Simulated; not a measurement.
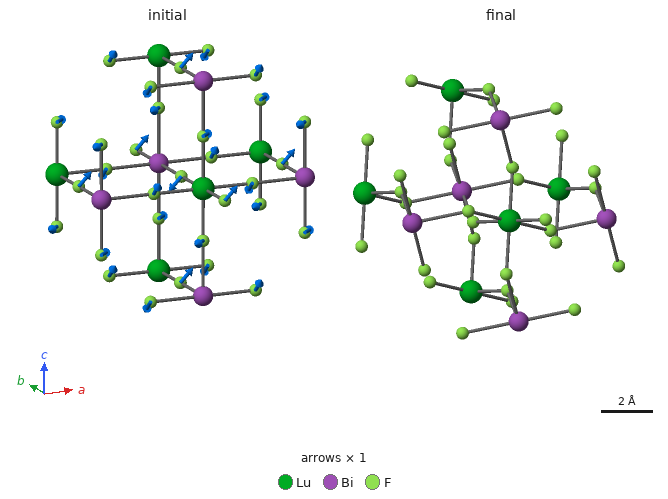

The structure of solid LuBiF₆ (built on the KCrF6-148 type type) before (left) and after (right) a relaxation, at one scale. The blue arrows give the displacements (the part carried along by the change of the cell is left out), at their true length.

The picture is a ball-and-stick view of the atoms within 5.8 Å of the atom that moves most (axes of the larger cell on standard axes (4 times the calculation's cell)), seen slightly off an axis.

The calculation used DFT, r2SCAN+rVV10, plane waves, PAW.

Input
```yaml
crystal:
  lattice:
    - [3.1060503961, 1.7932790288, 5.0621882025]
    - [-3.1060503961, 1.7932790288, 5.0621882025]
    - [0.0, -3.5865580682, 5.0621881987]
  atoms:
    - { symbol: Lu, position: [0.0, 0.0, 0.0] }
    - { symbol: Bi, position: [0.5, 0.5, 0.5] }
    - { symbol: F, position: [0.7556463191, 0.2422561808, -0.2405061712] }
    - { symbol: F, position: [0.2422561808, -0.2405061712, 0.7556463191] }
    - { symbol: F, position: [1.2405061712, 0.2443536809, 0.7577438192] }
    - { symbol: F, position: [0.7577438192, 1.2405061712, 0.2443536809] }
    - { symbol: F, position: [0.2443536809, 0.7577438192, 1.2405061712] }
    - { symbol: F, position: [-0.2405061712, 0.7556463191, 0.2422561808] }
kpoints:
  mp_grid: { grid: [4, 4, 4] }
hamiltonian:
  xc: r2scan
  dispersion: rvv10
scf:
  occupations: { method: fermi_dirac, width: 0.03 }
relax:
  f_tol: 0.01
  cell: {}
  max_steps: 120
output:
  write_density: true
  write_potential: true
  elf: true
  volumetric_format: npy
```

Launched with:
```bash
dft run input.yaml --threads 4 --pin off --max-ram 4608MiB --backend cpu --events-out ev --progress --plain --runs-dir out
```

Question: Describe what moved and what it gained.

Answer: The largest moves relative to the cell, 0.80 Å, are those of F3, F4, F5, F6, F7 and F8. F5 goes along [−1 0 −1]. Lu and Bi stay in place. Cell: a = b = c 8.779 → 8.177 Å (−6.9 %), α 90.1° → 82.0°, β 89.9° → 98.0°, γ 89.9° → 98.0°. Volume −21.3 %. Near-neighbour distances that change, for instance: Bi2–F3 2.261 → 2.266 Å. Bond angles that change, for instance: Lu1–F7–Bi2 179.4° → 136.7°, F3–Bi2–F5 89.9° → 93.3°, F3–Bi2–F4 90.1° → 86.7°. The space group stays R-3 (No. 148). After 18 accepted moves (21 points after the start) the energy has fallen by 0.103 eV per cell of the calculation. The largest force component goes from 0.013 to 0.00085 eV/Å. Pressure: −0.15 GPa at the start and −0.03 GPa at the end. The line search rejected the trial steps at points 6, 9 of the run, counted from 0. The SCF was repeated once at an unchanged geometry on a basis and grid sized afresh for the cell, which shifted the energy by 26.0 meV per cell of the calculation at most.

Run time: the r2SCAN+rVV10 relaxation behind this (8 atoms in its input) took 3.1 min of wall time on 4 threads of Arm Neoverse V2, with a peak memory of 1.3 GiB. The host was shared with other jobs. The program was a development build.
